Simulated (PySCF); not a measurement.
# Excited-state calculation, with input and output: C$_{4}$H$_{7}$GeNO$_{2}$

System: C$_{4}$H$_{7}$GeNO$_{2}$.
Method: TDA CAM-B3LYP/6-311G**, vertical, gas phase, core orbitals frozen in the response (PySCF 2.14.0).

The geometry comes from this level: GFN2-xTB. It belongs to a series of runs on one base structure; here: CAM-B3LYP/6-311G**; 3 states, TDA.

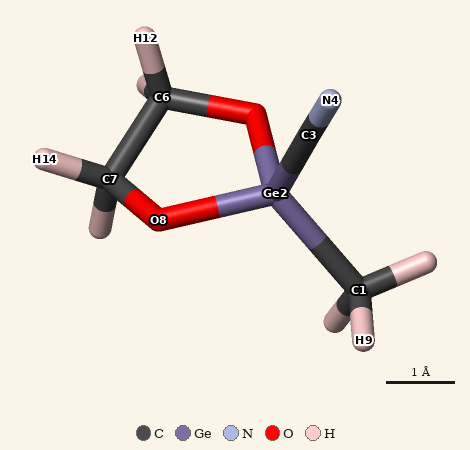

*The structure as given in the input (stick view, seen at a tilt; atoms are numbered from 1 in the order of the input). Sticks mark near contacts.*

Bond lengths as drawn: C–C 1.54 Å, C–Ge 1.95 to 1.98 Å, C–H 1.09 Å, C–N 1.14 Å, C–O 1.41 Å and Ge–O 1.79 Å.

Input:
```
{"job": {"kind": "uv", "xc": "CAM-B3LYP", "basis": "6-311G**", "nstates": 3, "ntriplets": 2, "tda": true}, "charge": 0, "multiplicity": 1}
C      2.374003     0.029927    -0.537096
Ge     0.540221     0.570560    -0.014261
C      0.381147     2.484435     0.345238
N      0.298970     3.606448     0.545581
O     -0.705180    -0.008439    -1.155819
C     -1.785854    -0.586267    -0.454883
C     -1.278076    -1.114220     0.898816
O     -0.227457    -0.287800     1.353482
H      3.079438     0.303381     0.241720
H      2.396776    -1.046538    -0.684148
H      2.654684     0.524629    -1.461460
H     -2.564395     0.166506    -0.293903
H     -2.187557    -1.397296    -1.065365
H     -2.073005    -1.098861     1.647315
H     -0.908131    -2.138476     0.785524
```

The first line tells a small driver script what to run in PySCF; the rest is the geometry in Å.

Run as:
```bash
OMP_NUM_THREADS=1 python <driver script> task.json out
```

Output:
```
coarse grid: 60920 points
cycle   1  E = -2438.5955555202  dE = -7.119e-01  |g| = 1.954e+00  |ddm| = 3.244e+00
cycle   2  E = -2438.2744429834  dE =  3.211e-01  |g| = 2.093e+00  |ddm| = 1.912e+00
cycle   3  E = -2438.8356047382  dE = -5.612e-01  |g| = 4.888e-01  |ddm| = 1.368e+00
cycle   4  E = -2438.8689860502  dE = -3.338e-02  |g| = 2.277e-01  |ddm| = 3.042e-01
cycle   5  E = -2438.8778182068  dE = -8.832e-03  |g| = 2.916e-02  |ddm| = 1.162e-01
cycle   6  E = -2438.8779572558  dE = -1.390e-04  |g| = 1.451e-02  |ddm| = 2.569e-02
cycle   7  E = -2438.8779884783  dE = -3.122e-05  |g| = 1.900e-03  |ddm| = 9.117e-03
cycle   8  E = -2438.8779892006  dE = -7.222e-07  |g| = 5.255e-04  |ddm| = 1.989e-03
final grid: 128888 points
cycle   9  E = -2438.8779255756  dE = -4.551e-08  |g| = 5.413e-04  |ddm| = 1.249e-03
cycle  10  E = -2438.8779255235  dE =  5.218e-08  |g| = 7.605e-04  |ddm| = 7.420e-04
cycle  11  E = -2438.8779256400  dE = -1.165e-07  |g| = 1.384e-04  |ddm| = 4.303e-04
cycle  12  E = -2438.8779256440  dE = -4.035e-09  |g| = 1.966e-05  |ddm| = 8.590e-05
cycle  13  E = -2438.8779256441  dE = -8.731e-11  |g| = 9.523e-06  |ddm| = 2.192e-05
```

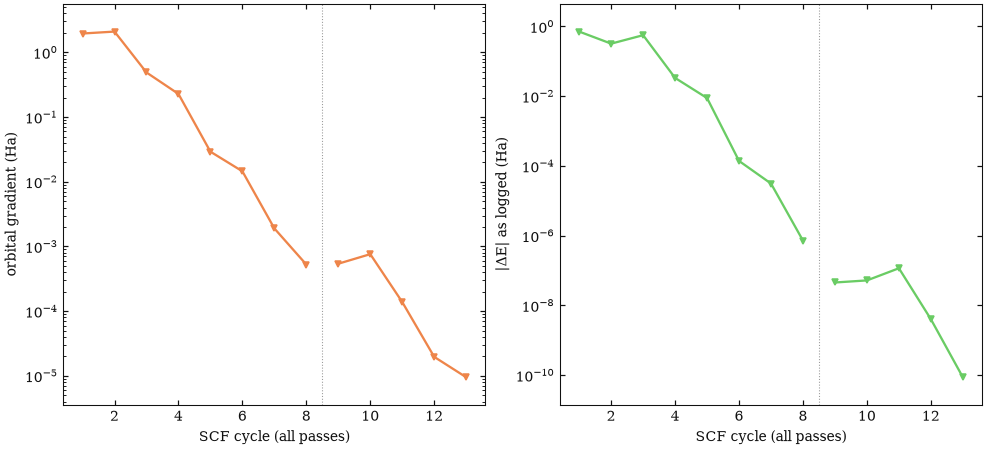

*Convergence of the self-consistent field: orbital gradient and size of the energy change against the SCF cycle. The dotted line marks the change from a coarse to the final integration grid.*

The first 8 cycles use a coarse grid, the final grid takes over at cycle 9, and the field converges after 13 cycles in all.

```
converged SCF energy = -2438.8779256441

Static polarisability (au): isotropic 73.328, principal 56.422 76.757 86.804

Singlet excitations
state   eV       nm        f      main configurations
  1   6.5200    190.2   0.01345   H->L 0.93
  2   6.7720    183.1   0.00707   H-1->L 0.80, H->L+2 0.13
  3   7.1650    173.0   0.00297   H-4->L 0.54, H-2->L 0.20

Triplet excitations (Tamm-Dancoff, eV): 5.9883 6.2203
```

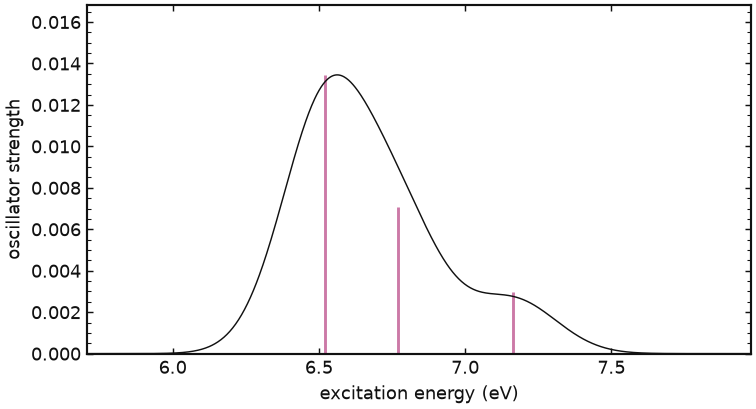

*Computed excitations as sticks (degenerate states added up, dark ones marked on the axis), with a Gaussian envelope of 0.35 eV full width at half maximum, scaled to the tallest.*

Of the 3 states the lowest lies at 6.52 eV (f = 0.013); the strongest line is at 6.52 eV, or 190 nm (f = 0.013).

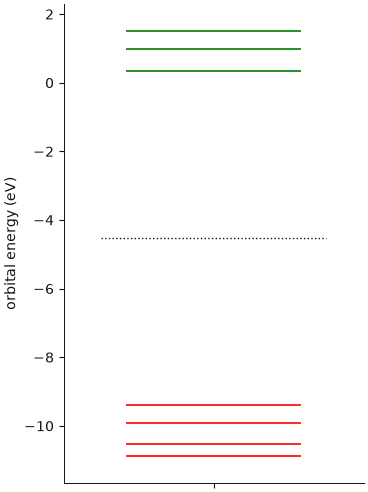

*Orbital energies near the frontier; the dotted line parts filled from empty levels, and levels within 0.02 eV of each other stand side by side.*

Highest filled −9.39 eV, lowest empty 0.33 eV, 9.72 eV apart.

Summary:

| quantity | value |
| --- | --- |
| outcome | converged |
| total energy | −2438.877926 hartree |
| HOMO | −9.39 eV |
| LUMO | 0.33 eV |
| dipole moment | 4.07 D |
| mean polarisability | 73.33 a.u. |
| lowest singlet excitation | 6.52 eV |
| hardware | 1 CPU thread, shared host |
| wall time | 44 s |
| peak memory | 1 GiB |

Remarks:

Settings noted for this run: CAM-B3LYP/6-311G**; 3 states, TDA. Spin–orbit coupling is left out, which matters for the heavy atoms.

Hardware: one thread of Intel Xeon Platinum 8488C. The machine was shared with other jobs.
